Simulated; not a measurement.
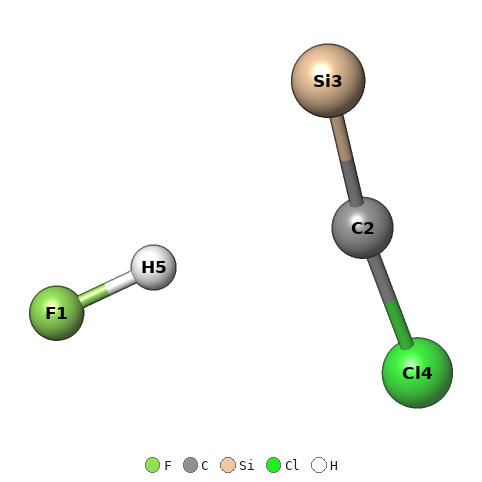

The atoms are numbered. State: charge −1, singlet. Computed geometry: PBE0-D4/def2-TZVPD optimisation. No frequency run is at hand to confirm it as a minimum.

> Describe the coordination of atom 2.

C2 has 2 neighbours (Si3 at 1.64, Cl4 at 1.69 Å); the arrangement is linear.

Timing: the PBE0-D4/def2-TZVPD run behind this (5 atoms in its input) needed 28 s (wall time) on 2 threads of Arm Neoverse V2. The host was shared, so the time is rough. The program was a development build.
